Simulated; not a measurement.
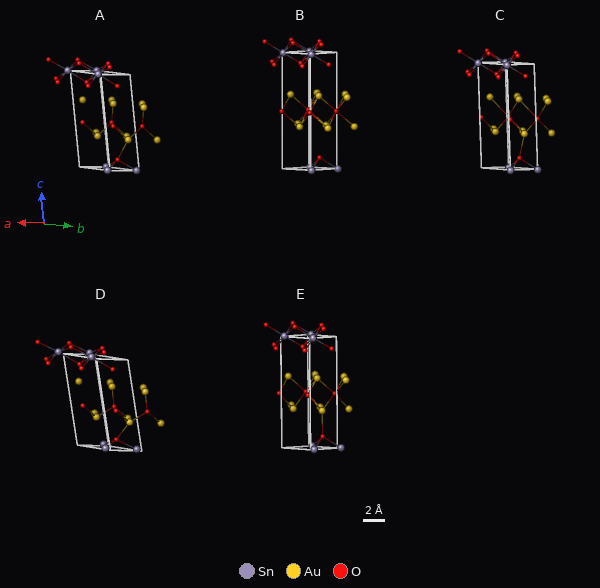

5 geometries from one relaxation of solid SnAu₂O₃ (built on the CaSm2S3-164 type type), in shuffled order. Style: ball-and-stick. Shown: the cell of the calculation, from a free direction.

Case: shaken.

These are results of DFT, PBEsol, plane waves, PAW, not measurements. (plane-wave cutoff 420 eV; k-point mesh 6 × 6 × 2; occupations fermi dirac; smearing width 0.05 eV; no spin polarisation; cell and atoms relaxed; force threshold 0.01 eV/Å; at most 120 steps)

> Put them in the order of the run, from the start to the converged end.

B, E, C, A, D. They are steps 0, 7, 16, 24, 54, at +1.104 eV per cell of the calculation, +0.661 eV per cell of the calculation, +0.530 eV per cell of the calculation, +0.201 eV per cell of the calculation relative to the last. The largest move relative to the cell is that of an O atom, 1.45 Å roughly along +b. Largest moves by element: O 1.45 Å, Au 1.20 Å, Sn 0.92 Å. Cell: a 3.063 → 3.562 Å (+16.3 %), b 3.070 → 3.554 Å (+15.8 %), c 11.305 → 8.966 Å (−20.7 %), α 90.0° → 103.8°, β 89.7° → 78.5°, γ 119.4° → 124.1°. Volume −1.7 %. Near-neighbour distances that change, for instance: Au–O 2.253 → 4.403 Å, Au–Sn 4.517 → 2.724 Å, Au–O 2.360 → 3.980 Å, Au–O 3.635 → 2.067 Å. New bonds form, among them: Au–O (3.38 → 2.12 Å), Au–O (3.63 → 2.07 Å). Bonds break, among them: Au–O (2.25 → 4.40 Å), Au–O (2.36 → 3.98 Å), Au–O (2.40 → 3.80 Å). Among the angles between lasting bonds that change: Au–O–Au 97.5° → 122.7°, O–Au–O 83.3° → 104.7°, Au–O–Au 83.3° → 104.7°. The space group stays P1 (No. 1). After 47 accepted moves (54 points after the start) the energy has fallen by 1.104 eV per cell of the calculation. Largest force component: 2.4 eV/Å at the start, 0.0021 eV/Å at the end. The pressure goes from 4.19 to 0.01 GPa. The line search rejected the trial steps at points 9, 31, 33 of the run. The SCF was repeated 4 times at an unchanged geometry on a basis and grid sized afresh for the cell, which shifted the energy by 0.119 eV per cell of the calculation at most.

Run time: the PBEsol relaxation behind this (6 atoms in its input) took 2.7 min of wall time on 2 threads of Intel Xeon 6975P-C (Granite Rapids), with a peak memory of 0.51 GiB. Command: `dft run input.yaml --threads 2 --pin off --max-ram 2211MiB --backend cpu --events-out ev --progress --plain --runs-dir out`. The host was shared, so the time is rough. The program was a development build.
